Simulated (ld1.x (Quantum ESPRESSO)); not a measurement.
# A TM potential for molybdenum, from input to tests, part 2 of 2

Task: generate the file, and judge it by its errors in other configurations, its logarithmic derivatives, its ghosts and its cutoff.

ld1.x (Quantum ESPRESSO) 7.5; PBE, scalar-relativistic. Earlier steps stand in the parts before.

### 3 Transferability test

Mo.test.in

```
 &input
   title='Mo', zed=42., rel=1, dft='PBE', iswitch=2,
   config='[Kr] 4d4 5s0 5p0'
 /
 &test
   file_pseudo='Mo.UPF', nconf=8,
   configts(1)='4p6 4d4 5s0 5p0',
   configts(2)='4p6 4d5 5s1 5p0',
   configts(3)='4p6 4d5 5s0 5p0',
   configts(4)='4p6 4d3 5s0 5p0',
   configts(5)='4p6 4d4 5s1 5p1',
   configts(6)='4p6 4d4 5s1 5p0',
   configts(7)='4p6 4d4 5s2 5p0',
   configts(8)='4p6 4d5 5s0.5 5p0'
 /
```

Started as:

```
$ ld1.x < Mo.test.in > Mo.test.out
```

Mo.test.out, the pseudopotential blocks:

```text
     ---------------------- Testing the pseudopotential ----------------------

     Mo
     scalar relativistic calculation

     atomic number is 42.00   valence charge is 12.00
     dft =PBE   lsd =0 sic =0 latt =0  beta=0.20 tr2=1.0E-14
     mesh =1229 r(mesh) = 100.71859 xmin = -7.00 dx = 0.01250

     n l     nl             e AE (Ry)        e PS (Ry)    De AE-PS (Ry)
     2 1     4P   1( 6.00)       -4.17108       -4.17109        0.00001
     3 2     4D   1( 4.00)       -1.53074       -1.53074        0.00000
     1 0     5S   1( 0.00)       -1.30116       -1.30116       -0.00000
     3 1     5P   1( 0.00)       -0.93263       -1.05957        0.12694  !

     eps = 6.5E-16  iter =  6

     Etot =   -8095.600994 Ry,   -4047.800497 Ha, -110146.262764 eV
     Etotps =   -91.415124 Ry,     -45.707562 Ha,   -1243.766130 eV

     Ekin =      39.032736 Ry,      19.516368 Ha,     531.067422 eV
     Encl =    -180.378468 Ry,     -90.189234 Ha,   -2454.174081 eV
     Ehrt =      63.500187 Ry,      31.750093 Ha,     863.964056 eV
     Ecxc =     -10.886869 Ry,      -5.443434 Ha,    -148.123395 eV
     Epseu=      -2.682710 Ry,      -1.341355 Ha,     -36.500132 eV

     ---------------------- End of pseudopotential test ----------------------

     ---------------------- Testing the pseudopotential ----------------------

     Mo
     scalar relativistic calculation

     atomic number is 42.00   valence charge is 12.00
     dft =PBE   lsd =0 sic =0 latt =0  beta=0.20 tr2=1.0E-14
     mesh =1229 r(mesh) = 100.71859 xmin = -7.00 dx = 0.01250

     n l     nl             e AE (Ry)        e PS (Ry)    De AE-PS (Ry)
     2 1     4P   1( 6.00)       -2.82861       -2.82827       -0.00034
     3 2     4D   1( 5.00)       -0.27582       -0.27607        0.00025
     1 0     5S   1( 1.00)       -0.30034       -0.30057        0.00024
     3 1     5P   1( 0.00)       -0.07669       -0.09970        0.02301  !

     eps = 8.2E-15  iter = 26

     Etot =   -8097.243804 Ry,   -4048.621902 Ha, -110168.614336 eV
     Etotps =   -93.058945 Ry,     -46.529472 Ha,   -1266.131444 eV
     dEtot_ae =      -1.642810 Ry
     dEtot_ps =      -1.643820 Ry,   Delta E=       0.001010 Ry

     Ekin =      39.937142 Ry,      19.968571 Ha,     543.372493 eV
     Encl =    -196.761279 Ry,     -98.380640 Ha,   -2677.073581 eV
     Ehrt =      77.939107 Ry,      38.969553 Ha,    1060.415566 eV
     Ecxc =     -11.842336 Ry,      -5.921168 Ha,    -161.123192 eV
     Epseu=      -2.331578 Ry,      -1.165789 Ha,     -31.722729 eV

     ---------------------- End of pseudopotential test ----------------------

     ---------------------- Testing the pseudopotential ----------------------

     Mo
     scalar relativistic calculation

     atomic number is 42.00   valence charge is 12.00
     dft =PBE   lsd =0 sic =0 latt =0  beta=0.20 tr2=1.0E-14
     mesh =1229 r(mesh) = 100.71859 xmin = -7.00 dx = 0.01250

     n l     nl             e AE (Ry)        e PS (Ry)    De AE-PS (Ry)
     2 1     4P   1( 6.00)       -3.32867       -3.32948        0.00081
     3 2     4D   1( 5.00)       -0.76541       -0.76614        0.00073
     1 0     5S   1( 0.00)       -0.72238       -0.72298        0.00060
     3 1     5P   1( 0.00)       -0.43422       -0.49263        0.05842  !

     eps = 8.4E-15  iter = 15

     Etot =   -8096.737397 Ry,   -4048.368698 Ha, -110161.724320 eV
     Etotps =   -92.551993 Ry,     -46.275996 Ha,   -1259.234012 eV
     dEtot_ae =      -1.136403 Ry
     dEtot_ps =      -1.136868 Ry,   Delta E=       0.000465 Ry

     Ekin =      40.494563 Ry,      20.247282 Ha,     550.956602 eV
     Encl =    -190.808627 Ry,     -95.404313 Ha,   -2596.083620 eV
     Ehrt =      72.194280 Ry,      36.097140 Ha,     982.253213 eV
     Ecxc =     -11.588420 Ry,      -5.794210 Ha,    -157.668492 eV
     Epseu=      -2.843789 Ry,      -1.421894 Ha,     -38.691716 eV

     ---------------------- End of pseudopotential test ----------------------

     ---------------------- Testing the pseudopotential ----------------------

     Mo
     scalar relativistic calculation

     atomic number is 42.00   valence charge is 12.00
     dft =PBE   lsd =0 sic =0 latt =0  beta=0.20 tr2=1.0E-14
     mesh =1229 r(mesh) = 100.71859 xmin = -7.00 dx = 0.01250

     n l     nl             e AE (Ry)        e PS (Ry)    De AE-PS (Ry)
     2 1     4P   1( 6.00)       -5.14642       -5.14343       -0.00299
     3 2     4D   1( 3.00)       -2.41857       -2.41570       -0.00287
     1 0     5S   1( 0.00)       -1.96231       -1.95871       -0.00361
     3 1     5P   1( 0.00)       -1.51918       -1.75862        0.23944  !

     eps = 1.2E-15  iter = 11

     Etot =   -8093.635334 Ry,   -4046.817667 Ha, -110119.518600 eV
     Etotps =   -89.450578 Ry,     -44.725289 Ha,   -1217.037119 eV
     dEtot_ae =       1.965660 Ry
     dEtot_ps =       1.964546 Ry,   Delta E=       0.001114 Ry

     Ekin =      36.777464 Ry,      18.388732 Ha,     500.382890 eV
     Encl =    -168.137473 Ry,     -84.068737 Ha,   -2287.626867 eV
     Ehrt =      54.315638 Ry,      27.157819 Ha,     739.001897 eV
     Ecxc =     -10.027273 Ry,      -5.013636 Ha,    -136.427993 eV
     Epseu=      -2.378934 Ry,      -1.189467 Ha,     -32.367046 eV

     ---------------------- End of pseudopotential test ----------------------

     ---------------------- Testing the pseudopotential ----------------------

     Mo
     scalar relativistic calculation

     atomic number is 42.00   valence charge is 12.00
     dft =PBE   lsd =0 sic =0 latt =0  beta=0.20 tr2=1.0E-14
     mesh =1229 r(mesh) = 100.71859 xmin = -7.00 dx = 0.01250

     n l     nl             e AE (Ry)        e PS (Ry)    De AE-PS (Ry)
     2 1     4P   1( 6.00)       -3.12199       -3.05556       -0.06643  !
     3 2     4D   1( 4.00)       -0.50858       -0.45567       -0.05291  !
     1 0     5S   1( 1.00)       -0.42105       -0.39083       -0.03022  !
     3 1     5P   1( 1.00)       -0.15369       -0.18000        0.02632  !

     eps = 3.8E-15  iter = 23

     Etot =   -8096.968939 Ry,   -4048.484469 Ha, -110164.874606 eV
     Etotps =   -92.835982 Ry,     -46.417991 Ha,   -1263.097877 eV
     dEtot_ae =      -1.367945 Ry
     dEtot_ps =      -1.420857 Ry,   Delta E=       0.052912 Ry

     Ekin =      39.251451 Ry,      19.625726 Ha,     534.043202 eV
     Encl =    -193.935088 Ry,     -96.967544 Ha,   -2638.621292 eV
     Ehrt =      75.546284 Ry,      37.773142 Ha,    1027.859557 eV
     Ecxc =     -11.532697 Ry,      -5.766349 Ha,    -156.910341 eV
     Epseu=      -2.165932 Ry,      -1.082966 Ha,     -29.469003 eV

     ---------------------- End of pseudopotential test ----------------------

     ---------------------- Testing the pseudopotential ----------------------

     Mo
     scalar relativistic calculation

     atomic number is 42.00   valence charge is 12.00
     dft =PBE   lsd =0 sic =0 latt =0  beta=0.20 tr2=1.0E-14
     mesh =1229 r(mesh) = 100.71859 xmin = -7.00 dx = 0.01250

     n l     nl             e AE (Ry)        e PS (Ry)    De AE-PS (Ry)
     2 1     4P   1( 6.00)       -3.55610       -3.55678        0.00068
     3 2     4D   1( 4.00)       -0.93829       -0.93897        0.00068
     1 0     5S   1( 1.00)       -0.80656       -0.80725        0.00069
     3 1     5P   1( 0.00)       -0.49297       -0.57603        0.08306  !

     eps = 4.9E-16  iter = 18

     Etot =   -8096.651146 Ry,   -4048.325573 Ha, -110160.550817 eV
     Etotps =   -92.465914 Ry,     -46.232957 Ha,   -1258.062847 eV
     dEtot_ae =      -1.050153 Ry
     dEtot_ps =      -1.050789 Ry,   Delta E=       0.000637 Ry

     Ekin =      38.653341 Ry,      19.326671 Ha,     525.905499 eV
     Encl =    -187.761300 Ry,     -93.880650 Ha,   -2554.622624 eV
     Ehrt =      69.903577 Ry,      34.951788 Ha,     951.086616 eV
     Ecxc =     -11.232036 Ry,      -5.616018 Ha,    -152.819632 eV
     Epseu=      -2.029497 Ry,      -1.014748 Ha,     -27.612707 eV

     ---------------------- End of pseudopotential test ----------------------

     ---------------------- Testing the pseudopotential ----------------------

     Mo
     scalar relativistic calculation

     atomic number is 42.00   valence charge is 12.00
     dft =PBE   lsd =0 sic =0 latt =0  beta=0.20 tr2=1.0E-14
     mesh =1229 r(mesh) = 100.71859 xmin = -7.00 dx = 0.01250

     n l     nl             e AE (Ry)        e PS (Ry)    De AE-PS (Ry)
     2 1     4P   1( 6.00)       -3.02022       -3.02001       -0.00021
     3 2     4D   1( 4.00)       -0.41543       -0.41563        0.00020
     1 0     5S   1( 2.00)       -0.35854       -0.35898        0.00043
     3 1     5P   1( 0.00)       -0.10539       -0.13700        0.03162  !

     eps = 7.3E-15  iter = 19

     Etot =   -8097.229206 Ry,   -4048.614603 Ha, -110168.415717 eV
     Etotps =   -93.044653 Ry,     -46.522327 Ha,   -1265.936996 eV
     dEtot_ae =      -1.628212 Ry
     dEtot_ps =      -1.629529 Ry,   Delta E=       0.001317 Ry

     Ekin =      38.313284 Ry,      19.156642 Ha,     521.278783 eV
     Encl =    -194.183348 Ry,     -97.091674 Ha,   -2641.999041 eV
     Ehrt =      75.992008 Ry,      37.996004 Ha,    1033.923946 eV
     Ecxc =     -11.562041 Ry,      -5.781020 Ha,    -157.309576 eV
     Epseu=      -1.604557 Ry,      -0.802278 Ha,     -21.831108 eV

     ---------------------- End of pseudopotential test ----------------------

     ---------------------- Testing the pseudopotential ----------------------

     Mo
     scalar relativistic calculation

     atomic number is 42.00   valence charge is 12.00
     dft =PBE   lsd =0 sic =0 latt =0  beta=0.20 tr2=1.0E-14
     mesh =1229 r(mesh) = 100.71859 xmin = -7.00 dx = 0.01250

     n l     nl             e AE (Ry)        e PS (Ry)    De AE-PS (Ry)
     2 1     4P   1( 6.00)       -3.06652       -3.06679        0.00027
     3 2     4D   1( 5.00)       -0.51001       -0.51053        0.00052
     1 0     5S   1( 0.50)       -0.50411       -0.50456        0.00045
     3 1     5P   1( 0.00)       -0.24675       -0.29012        0.04337  !

     eps = 6.2E-15  iter = 26

     Etot =   -8097.043394 Ry,   -4048.521697 Ha, -110165.887628 eV
     Etotps =   -92.858321 Ry,     -46.429160 Ha,   -1263.401814 eV
     dEtot_ae =      -1.442401 Ry
     dEtot_ps =      -1.443196 Ry,   Delta E=       0.000795 Ry

     Ekin =      40.208207 Ry,      20.104104 Ha,     547.060528 eV
     Encl =    -193.932700 Ry,     -96.966350 Ha,   -2638.588799 eV
     Ehrt =      75.143347 Ry,      37.571673 Ha,    1022.377318 eV
     Ecxc =     -11.718701 Ry,      -5.859351 Ha,    -159.441054 eV
     Epseu=      -2.558474 Ry,      -1.279237 Ha,     -34.809807 eV

     ---------------------- End of pseudopotential test ----------------------
```

The tests as a table, with energies relative to 4p6 4d4 5s0 5p0. The frozen-core shift comes from a second all-electron run, not shown, with the core orbitals held at their reference shape; it is that run's ΔE less the relaxed one.

| valence configuration | charge | ΔE all-electron (eV) | error AE − PS (meV) | frozen-core shift (meV) |
| --- | --- | --- | --- | --- |
| 4p6 4d5 5s1 5p0 | 0 | -22.352 | +14 | +4.8 |
| 4p6 4d5 5s0 5p0 | +1 | -15.462 | +6.3 | +8.6 |
| 4p6 4d3 5s0 5p0 | +3 | 26.744 | +15 | +18 |
| 4p6 4d4 5s1 5p1 | 0 | -18.612 | +720 | -2.3 |
| 4p6 4d4 5s1 5p0 | +1 | -14.288 | +8.7 | -1.6 |
| 4p6 4d4 5s2 5p0 | 0 | -22.153 | +18 | -2.4 |
| 4p6 4d5 5s0.5 5p0 | +0.5 | -19.625 | +11 | +6.7 |

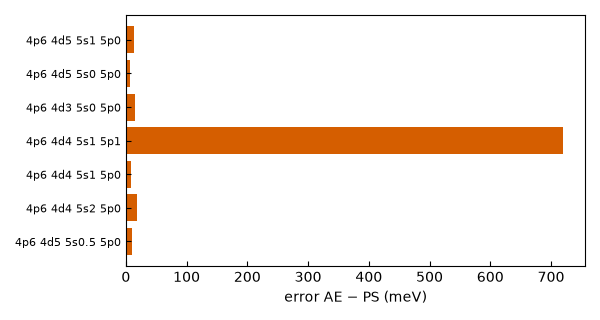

Error of the potential in each test configuration.

### 4 Does it scatter like the atom?

Taken from the files of the generation run. The phase is arctan(r·u′/u) with u = r·R, unwrapped, with energies in Ry. A pole is an energy at which the radial function vanishes at the test radius. The pseudo phase is shifted by a multiple of π to meet the all-electron one at the reference energy. Levels narrower than the energy grid can be missing from the poles. The last column is the largest difference on the grid between −1 and +1 Ry.

| channel | radius (bohr) | reference (Ry) | poles AE | poles PS | window around the reference with phases within 0.05 rad (Ry) | largest difference near zero (rad) |
| --- | --- | --- | --- | --- | --- | --- |
| s | 2.30 | -1.30 | -5.96, 3.42 | -3.86, 2.79 | -3.3 to 3.1 | 0.009 |
| p | 2.30 | -4.17 | -3.92, 4.93 | -3.92, 0.92 | below -2.0 | 1.822 |
| d | 2.30 | -1.53 | -0.70 | -0.69 | below 2.2 | 0.005 |

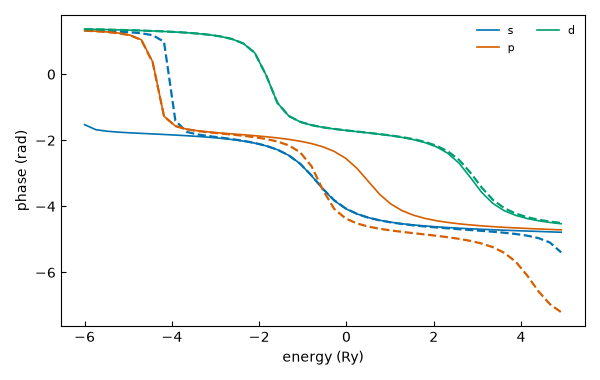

Phases by channel: all-electron solid, pseudo dashed.

### 5 Plane-wave convergence, by spherical Bessel functions

A separate test, outside the generator: the pseudo-atom's Hamiltonian at the reference potential is diagonalised in spherical Bessel functions j_l(qr) that vanish at 20 bohr, with q² up to the cutoff.

All-electron valence levels (Ry): 5s -1.3012, 4p -4.1711, 5p -0.9326, 4d -1.5307. The lowest levels of each channel (Ry) by cutoff; the last column sums, over occupied levels, occupation times the distance from the level at 400 Ry. A positive value at high cutoff is not a bound level.

| cutoff (Ry) | s #1 | s #2 | p #1 | p #2 | d #1 | f #1 | Σ f·Δε (mRy) |
| --- | --- | --- | --- | --- | --- | --- | --- |
| 8 | -1.7500 | -0.8425 | -3.5703 | -0.8246 | -1.0468 | -0.3070 | 5540.3 |
| 12 | -2.9568 | -1.2370 | -3.9925 | -0.8983 | -1.2361 | -0.3081 | 2249.7 |
| 18 | -3.7802 | -1.2960 | -4.1480 | -0.9528 | -1.4203 | -0.3086 | 580.1 |
| 25 | -3.9209 | -1.2992 | -4.1635 | -0.9904 | -1.4968 | -0.3088 | 181.1 |
| 35 | -3.9403 | -1.2997 | -4.1658 | -1.0326 | -1.5285 | -0.3088 | 40.7 |
| 40 | -3.9419 | -1.2997 | -4.1676 | -1.0438 | -1.5304 | -0.3088 | 21.9 |
| 45 | -3.9432 | -1.2998 | -4.1698 | -1.0543 | -1.5306 | -0.3088 | 8.3 |
| 50 | -3.9455 | -1.3003 | -4.1705 | -1.0575 | -1.5307 | -0.3088 | 4.0 |
| 60 | -3.9472 | -1.3007 | -4.1708 | -1.0592 | -1.5307 | -0.3088 | 1.9 |
| 80 | -3.9476 | -1.3009 | -4.1710 | -1.0594 | -1.5307 | -0.3088 | 0.8 |
| 100 | -3.9483 | -1.3011 | -4.1711 | -1.0595 | -1.5307 | -0.3088 | 0.0 |
| 400 | -3.9484 | -1.3012 | -4.1711 | -1.0596 | -1.5307 | -0.3088 | 0.0 |

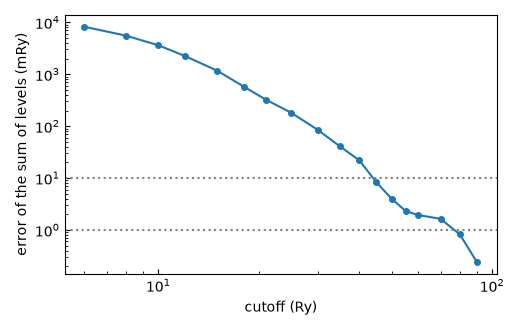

Occupation-weighted error of the valence levels against the cutoff; the dotted lines mark 10 and 1 mRy.

The sum stays within 10 mRy from 45 Ry and within 1 mRy from 80 Ry. The sum leaves out empty levels, which can need more. Ghost test: ghost state, bound below the all-electron valence or empty levels of the same l: s at -53.7 eV.

### 6 What came out

What follows sums up all 2 parts.

| quantity | value |
| --- | --- |
| cutoffs for 10 and 1 mRy, occupied levels | 45 Ry and 80 Ry |
| bound ghosts | s at -53.72 eV |
| largest test error (AE − PS) | +720 meV, for 4p6 4d4 5s1 5p1 |
| largest phase difference near zero energy, channels read | 1.822 rad |

It has a bound ghost (s), a state that the atom doesn't have, and that rules the file out. The worst unpolarised test, 4p6 4d4 5s1 5p1, is off by 720 meV on 18.6 eV; by total energies transferability rates as poor. Freezing the core alone would shift it much less, so the error comes from the pseudisation. It counts as of middling hardness, with 45 Ry needed at the looser tolerance. The slowest occupied level is 4p: taken alone it needs 50 Ry to come within 1 mRy, against 40 Ry for 4d. Near zero energy the largest phase difference among the channels read is 1.82 rad, in the p channel. In the p channel the atom's pole at 4.93 Ry sits lower, at 0.92 Ry, in the pseudo curve.

Run time: the calculation behind this took 6.6 s (wall time) on one thread (processor not recorded).
